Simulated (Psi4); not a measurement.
**C5H10O (tetrahydropyran) at DSD-PBEP86/6-31G(d) (density fitting for correlation, spherical functions)**

Aim: the vertical ionisation energy of C5H10O (tetrahydropyran) at DSD-PBEP86/6-31G* (density fitting for correlation, spherical functions), from 2 runs. 

The results are computed with Psi4 1.11.

1 further run of the same task is left out (set aside as unsound or not needed).

### Step 1. Starting point

C5H10O has 16 atoms, charge 0, and is taken as a singlet. As SMILES, `C1CCOCC1`. Geometry: relaxed at PBE0-D4/def2-TZVP. This is one conformer, not always the lowest.

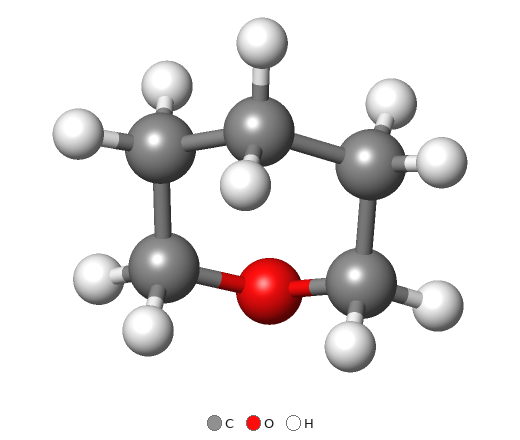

Viewed from a chosen angle; carbon grey, oxygen red, hydrogen white.

### Step 2. The energy at DSD-PBEP86/6-31G(d) (density fitting for correlation, spherical functions)

job.py

```python
import psi4

psi4.set_memory(2200000000)
psi4.set_num_threads(1)
psi4.core.set_output_file('output.dat', False)

molecule = psi4.geometry("""
C     -0.25679488     1.84730177     1.42844398
C     -2.47121375     0.76063366    -0.05330917
C     -1.96104439    -1.98166130    -0.72006124
O      0.32019519    -2.27173426    -2.06401557
C      2.41616603    -1.42169766    -0.65732234
C      2.20071835     1.35829734     0.01364382
H     -0.16646597     0.93288220     3.28742426
H     -0.52016601     3.86743790     1.77280877
H     -4.22958501     0.89680733     1.02670710
H     -2.73906353     1.83288316    -1.80355461
H     -1.89582994    -3.12658967     1.02092454
H     -3.44672817    -2.75181918    -1.92748285
H      2.59213733    -2.55245308     1.08525082
H      4.08129820    -1.78877696    -1.81957949
H      3.83703220     1.92873007     1.14232055
H      2.23932546     2.46975866    -1.73221745
units bohr
symmetry c1
no_reorient
no_com
""")

psi4.set_options({
    'basis': '6-31G*',
    'reference': 'rks',
    'puream': True,
    'e_convergence': 1e-09,
    'd_convergence': 1e-08,
    'scf_type': 'pk',
    'dft_radial_points': 99,
    'dft_spherical_points': 590,
    'num_frozen_docc': 6,
})

e, wfn = psi4.energy('DSD-PBEP86', return_wfn=True)
print(f'DSD-PBEP86 energy: {e:.10f} Eh')
for k, v in sorted(psi4.core.scalar_variables().items()):
    print(f'{k:45s} {v:18.10f}')
```

Run with:

```bash
$ python job.py
```

output.dat:

```text
[...]
  Running in c1 symmetry.
[...]
  Nuclear repulsion =  261.391276188808831
[...]
  Multiplicity = 1
[...]
  Nalpha       = 24
  Nbeta        = 24
[...]
    Number of basis functions: 104
[...]
   @RKS iter   1:  -270.56677481460508   -3.82546e-01   4.80317e-03 ADIIS/DIIS
[...]
   @RKS iter  11:  -270.71142960697688   -2.55795e-12   5.47324e-09 DIIS
[...]
    Orbital Energies [Eh]
    ---------------------
    Doubly Occupied:
       1A    -20.056052     2A    -10.894966     3A    -10.894945
       4A    -10.851000     5A    -10.847353     6A    -10.847304
       7A     -1.260078     8A     -0.987938     9A     -0.939754
      10A     -0.799397    11A     -0.785264    12A     -0.700964
      13A     -0.618576    14A     -0.583195    15A     -0.567822
      16A     -0.555687    17A     -0.522680    18A     -0.488533
      19A     -0.488099    20A     -0.447524    21A     -0.431202
      22A     -0.412580    23A     -0.394181    24A     -0.348468
[...]
  @RKS Final Energy:  -270.71142960697688
   => Energetics <=
    Nuclear Repulsion Energy =            261.3912761888088312
    One-Electron Energy =                -884.6819833209766557
    Two-Electron Energy =                 363.8702061373779202
    DFT Exchange-Correlation Energy =     -11.2909286121869332
    Empirical Dispersion Energy =           0.0000000000000000
    VV10 Nonlocal Energy =                  0.0000000000000000
    Total Energy =                       -270.7114296069768784
[...]
 Multipole Moments:
 ------------------------------------------------------------------------------------
     Multipole            Electronic (a.u.)      Nuclear  (a.u.)        Total (a.u.)
 ------------------------------------------------------------------------------------
 L = 1.  Multiply by 2.5417464519 to convert [e a0] to [Debye]
 Dipole X            :         -1.9310328            1.8805042           -0.0505286
 Dipole Y            :         13.4258581          -13.0877708            0.3380873
 Dipole Z            :         14.8993572          -14.3911526            0.5082046
 Magnitude           :                                                    0.6124770
[...]
```

The script printed:

```text
DSD-PBEP86 energy: -271.1440754959 Eh
CURRENT ENERGY                                   -271.1440754959
CURRENT REFERENCE ENERGY                         -270.7114296070
DD SOLVATION ENERGY                                 0.0000000000
DFT FUNCTIONAL TOTAL ENERGY                      -270.7114296070
DFT TOTAL ENERGY                                 -271.1440754959
DFT VV10 ENERGY                                     0.0000000000
DFT XC ENERGY                                     -11.2909286122
DOUBLE-HYBRID CORRECTION ENERGY                    -0.4326458889
DSD-PBEP86 DOUBLE-HYBRID CORRECTION ENERGY         -0.4326458889
DSD-PBEP86 TOTAL ENERGY                          -271.1440754959
GRID ELECTRONS ALPHA                               24.0000035490
GRID ELECTRONS BETA                                24.0000035490
GRID ELECTRONS TOTAL                               48.0000070981
NUCLEAR REPULSION ENERGY                          261.3912761888
ONE-ELECTRON ENERGY                              -884.6819833210
PCM POLARIZATION ENERGY                             0.0000000000
PE ENERGY                                           0.0000000000
SCF ITERATION ENERGY                             -270.7114296070
SCF ITERATIONS                                     11.0000000000
SCF TOTAL ENERGY                                 -270.7114296070
TWO-ELECTRON ENERGY                               363.8702061374
XC GRID RADIAL POINTS                              99.0000000000
XC GRID SPHERICAL POINTS                          590.0000000000
XC GRID TOTAL POINTS                           858669.0000000000
```

Run time: 38 s. Hardware: 1 thread of AMD EPYC 7B13 (Zen 3), shared host; peak memory 1.1 GiB.

### Step 3. The doublet cation at the same level

job.dat

```
memory 2200 MB

molecule m {
  1 2
  C     -0.135890     0.977550     0.755900
  C     -1.307710     0.402510    -0.028210
  C     -1.037740    -1.048650    -0.381040
  O      0.169440    -1.202150    -1.092230
  C      1.278580    -0.752330    -0.347840
  C      1.164570     0.718780     0.007220
  H     -0.088090     0.493660     1.739630
  H     -0.275260     2.046560     0.938130
  H     -2.238200     0.474570     0.543310
  H     -1.449450     0.969920    -0.954400
  H     -1.003230    -1.654520     0.540250
  H     -1.823930    -1.456200    -1.019980
  H      1.371700    -1.350700     0.574290
  H      2.159730    -0.946580    -0.962880
  H      2.030470     1.020640     0.604490
  H      1.185000     1.306940    -0.916650
  symmetry c1
  no_reorient
  no_com
}

set reference uks
set puream true
set e_convergence 1e-09
set d_convergence 1e-08
set scf_type pk
set dft_radial_points 99
set dft_spherical_points 590
set num_frozen_docc 6
set maxiter 100

e, wfn = energy("dsd-pbep86/6-31G*", return_wfn=True)
```

Run with:

```bash
$ psi4 -i job.dat -o job.out -n 1
```

job.out:

```text
[...]
  Running in c1 symmetry.
[...]
  Nuclear repulsion =  261.391276086699577
[...]
  Multiplicity = 2
[...]
  Nalpha       = 24
  Nbeta        = 23
[...]
    Number of basis functions: 104
[...]
   @UKS iter   1:  -270.26907248147563   -8.48440e-02   3.73947e-03 DIIS/ADIIS
[...]
   @UKS iter  18:  -270.38331960243636   -2.84217e-12   5.61934e-09 DIIS
[...]
   @S^2 Observed:                7.604902511E-01
[...]
    Orbital Energies [Eh]
    ---------------------
    Alpha Occupied:
       1A    -20.476023     2A    -11.137925     3A    -11.137906
       4A    -11.058402     5A    -11.058384     6A    -11.035546
       7A     -1.642768     8A     -1.205488     9A     -1.192851
      10A     -1.032380    11A     -1.030326    12A     -0.961479
      13A     -0.907804    14A     -0.855570    15A     -0.853041
      16A     -0.769772    17A     -0.754955    18A     -0.742558
      19A     -0.713811    20A     -0.695762    21A     -0.663279
      22A     -0.619909    23A     -0.617286    24A     -0.612757
    Alpha Virtual:
      25A     -0.018074    26A      0.010752    27A      0.014791
[...]
  @UKS Final Energy:  -270.38331960243636
   => Energetics <=
    Nuclear Repulsion Energy =            261.3912760866995768
    One-Electron Energy =                -873.1085811097950682
    Two-Electron Energy =                 352.5162281498963353
    DFT Exchange-Correlation Energy =     -11.1822427292372311
    Empirical Dispersion Energy =           0.0000000000000000
    VV10 Nonlocal Energy =                  0.0000000000000000
    Total Energy =                       -270.3833196024363588
[...]
 Multipole Moments:
 ------------------------------------------------------------------------------------
     Multipole            Electronic (a.u.)      Nuclear  (a.u.)        Total (a.u.)
 ------------------------------------------------------------------------------------
 L = 1.  Multiply by 2.5417464519 to convert [e a0] to [Debye]
 Dipole X            :         -1.7767904            1.8805043            0.1037138
 Dipole Y            :         12.2978338          -13.0877707           -0.7899370
 Dipole Z            :         14.2054803          -14.3911526           -0.1856723
 Magnitude           :                                                    0.8180655
[...]
```

It took 83 s on 1 thread of AMD EPYC 7B13 (Zen 3), shared host; peak memory 1.1 GiB.

### Step 4. Outcome

At DSD-PBEP86/6-31G* (density fitting for correlation, spherical functions), 6 core orbitals frozen:

```
                                                                quantity          value
                                            singlet C5H10O: total energy  -271.14408 Eh
                       singlet C5H10O: HOMO energy (SCF part's orbitals)       -9.48 eV
                       singlet C5H10O: LUMO energy (SCF part's orbitals)        4.85 eV
                     singlet C5H10O: HOMO–LUMO gap (SCF part's orbitals)       14.34 eV
                                            doublet cation: total energy  -270.80061 Eh
doublet cation: HOMO energy (SCF part's orbitals) (highest over α and β)      -16.62 eV
 doublet cation: LUMO energy (SCF part's orbitals) (lowest over α and β)       -8.22 eV
                                                    doublet cation: ⟨S²⟩          0.760
                      vertical ionisation energy (to the doublet cation)       9.346 eV
```

In words: The vertical ionisation energy comes to 9.35 eV (216 kcal/mol). The negative HOMO energy of the first species, 9.48 eV, lies 0.14 eV above that difference.
